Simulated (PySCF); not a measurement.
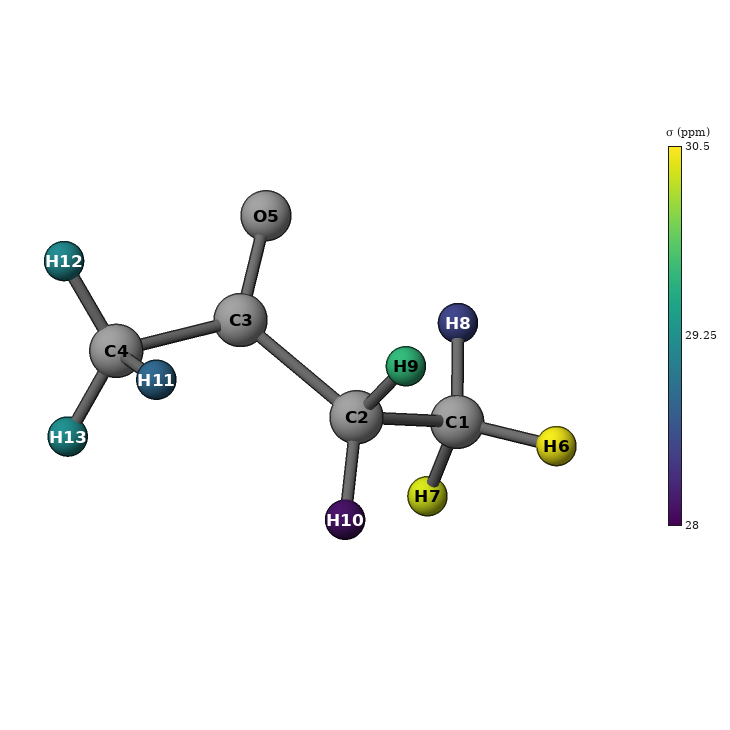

Atoms are coloured by their isotropic NMR shieldings (H only, the others grey). Geometry: a frame of a GFN2-xTB molecular-dynamics simulation, not a minimum. Level of theory: GIAO PBE0/pcSseg-1 NMR shielding, non-relativistic, gas phase (PySCF 2.14.0).

Which H atom is the most shielded (lowest chemical shift)?

Answer. H6 (30.44 ppm).

Which H atom is the least shielded (highest chemical shift)?

Answer. H10 (28.14 ppm).

How wide is the range of H shifts?

Answer. 2.30 ppm.

Give the isotropic NMR shieldings of the H atoms atom by atom.

```tsv
atom	σ (ppm)
H6	30.44
H7	30.33
H8	28.52
H9	29.66
H10	28.14
H11	28.84
H12	29.17
H13	29.21
```

Timing: the PBE0/pcSseg-1 NMR shielding run behind this (13 atoms in its input) needed 24 s on one thread (processor not recorded).
